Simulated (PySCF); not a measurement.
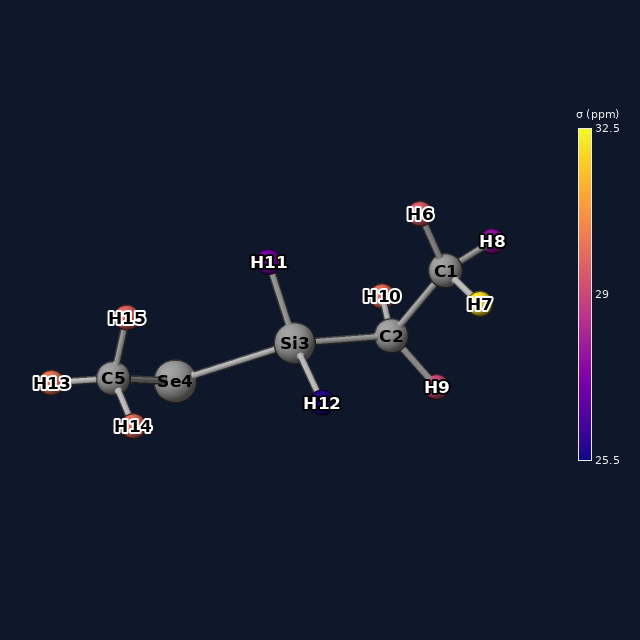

Atoms are coloured by their isotropic NMR shieldings (H only, the others grey). Geometry: a frame of a GFN2-xTB molecular-dynamics simulation, not a minimum. Level of theory: GIAO PBE0/pcSseg-1 NMR shielding, non-relativistic, gas phase (PySCF 2.14.0).

Give the isotropic NMR shieldings of the H atoms atom by atom.

```tsv
atom	σ (ppm)
H6	29.53
H7	32.09
H8	27.66
H9	29.05
H10	29.87
H11	27.17
H12	25.77
H13	30.07
H14	29.88
H15	29.65
```

The PBE0/pcSseg-1 NMR shielding run behind this (15 atoms in its input) took 49 s of wall time on one thread (processor not recorded).
